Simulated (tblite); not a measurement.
# Run report: Si3NH8S (charge −1), frequency calculation

System: Si3NH8S, charge −1.
Method: GFN2-xTB harmonic vibrations, gas phase (tblite 0.8.0).

It belongs to a series of runs on one base structure; here: H on Si replaced by SSiH3.

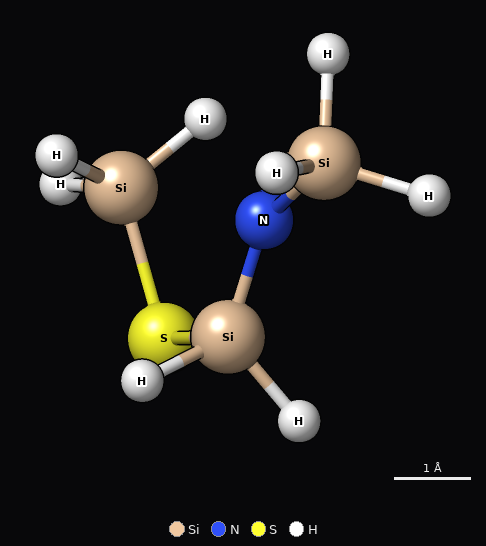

The input geometry (ball-and-stick view, seen at a tilt). Bond lengths as drawn: H–Si 1.46 to 1.49 Å, N–Si 1.65 to 1.68 Å and S–Si 2.09 to 2.24 Å.

Summary:

- outcome: converged
- total energy: −428.8392 eV
- zero-point energy: 43.6680 kcal/mol
- hardware: 1 CPU thread, shared host
- wall time: 1.6 s
- peak memory: 0.18 GiB

Input file:
```
{"job": {"kind": "ir", "xc": "GFN2-xTB", "basis": "xTB"}, "charge": -1, "multiplicity": 1}
Si    -2.242599     0.668009     0.205262
N     -0.751648    -0.000646    -0.178728
Si    -0.129868    -0.755032    -1.511691
S      1.934061    -1.421492    -0.971511
Si     2.345492    -0.037168     0.537068
H     -2.144574     1.283637     1.547339
H     -2.741208     1.739577    -0.703499
H     -3.390128    -0.279545     0.264439
H      0.181816     0.022516    -2.730933
H     -0.641189    -2.040343    -2.022166
H      2.157864     1.344294     0.106497
H      1.635829    -0.298178     1.782736
H      3.781764    -0.225141     0.796211
```

The first line tells a small driver script what to run in tblite; the rest is the geometry in Å.

Command:
```bash
OMP_NUM_THREADS=1 python <driver script> task.json out
```

Output:
```
mode    cm-1     km/mol
  1      -9.8      1.30
  2       6.6      5.63
  3      62.7      2.81
  4      92.4      2.58
  5     108.7      5.13
  6     131.9      0.18
  7     190.0      2.48
  8     400.9     97.51
  9     483.1     30.94
 10     526.5     40.86
 11     565.2    117.47
 12     571.2    126.49
 13     580.8     71.23
 14     594.2    131.39
 15     629.3      4.77
 16     752.2      6.90
 17     759.2    472.74
 18     800.9    445.49
 19     812.1    203.85
 20     815.3    184.18
 21     822.5    319.48
 22     848.8    550.42
 23     859.1    139.08
 24     908.6    393.75
 25    1291.1    695.77
 26    1942.0    573.35
 27    1991.4    558.65
 28    2056.5    590.75
 29    2075.7    400.91
 30    2146.7    360.36
 31    2164.0    405.59
 32    2265.9    387.15
 33    2290.9    206.97
```

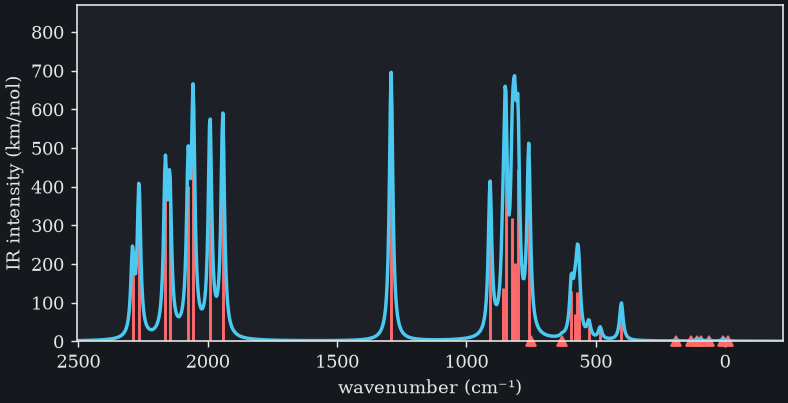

Harmonic infrared spectrum, unscaled: sticks (degenerate modes added up, dark ones marked on the axis) with a Lorentzian envelope of 16 cm⁻¹ full width, scaled to the tallest stick; imaginary modes are drawn at negative wavenumbers. 33 modes from 10i to 2291 cm⁻¹, 1 imaginary beyond 8i (10i cm⁻¹): not a clean minimum; so soft a mode can be a shallow saddle, an incomplete relaxation or noise of the force constants. The strongest line is at 1291 cm⁻¹ (696 km/mol).

Hardware used: one thread of Intel Xeon at 2.5 GHz. The machine was shared with other jobs.
